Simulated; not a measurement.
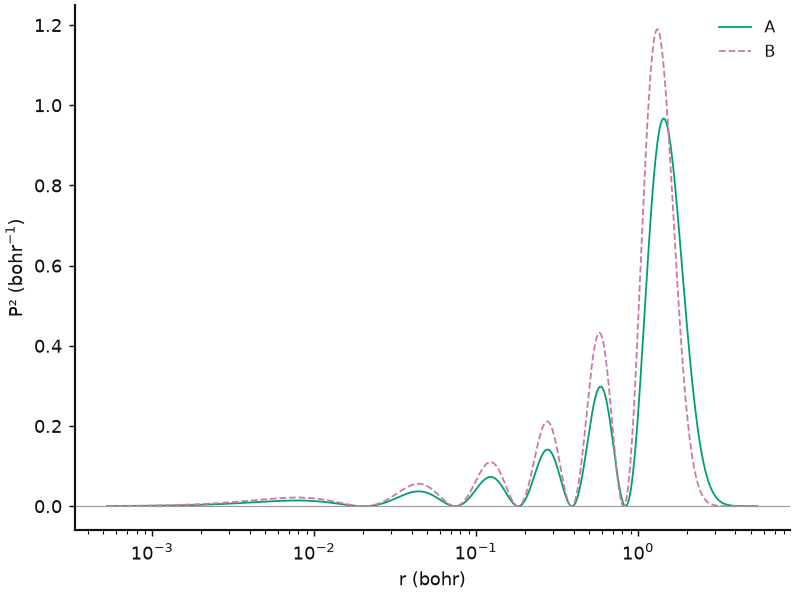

Two charge states of americium were computed: Am¹³⁺ in [Kr] 4d10 4f14 5s2 5p5 5d10 5f3 6s2 (high spin); Am⁴⁺ in [Xe] 4f14 5d10 5f6 6s1 6p6 (high spin). All numbers are computed, not measured: non-relativistic Kohn-Sham, PBE, spin-polarised, spherical densities, point nucleus (the in-house radial solver).

The plot shows P² of the 6s up orbital in both runs.

> Assign A and B.

A is Am⁴⁺ in [Xe] 4f14 5d10 5f6 6s1 6p6 (high spin) (⟨r⟩ = 1.55 bohr, eigenvalue −75.6 eV); B is Am¹³⁺ in [Kr] 4d10 4f14 5s2 5p5 5d10 5f3 6s2 (high spin) (⟨r⟩ = 1.34 bohr, eigenvalue −215.3 eV). Fewer electrons screen less, so the orbital shrinks.

Time and hardware: of two timed runs behind this, the shorter took 0.2 s of wall time and the longer 0.23 s, on one thread (processor not recorded).
